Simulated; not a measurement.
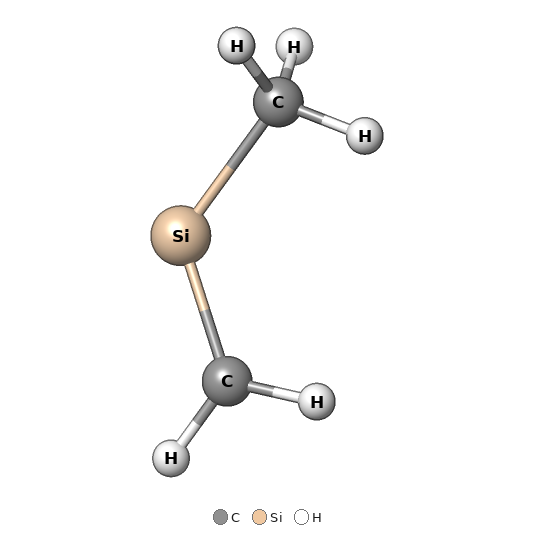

Charge 0, doublet. The computed structure is the end point of a PBE0-D4/def2-TZVP optimisation. No frequency run is at hand to confirm it as a minimum. Properties computed with UKS PBE-D4/def2-TZVPP.

What does the calculation give?

The species is C₂H₅Si (`C=[Si]C`).
- ⟨S²⟩ of the determinant: 0.761
- dispersion correction: −12.8 kJ/mol

Run time: the PBE-D4/def2-TZVPP run behind this (8 atoms in its input) needed 4.1 s of wall time on 2 threads of Arm Neoverse V1. The host was shared, so the time is rough. The program was a development build.
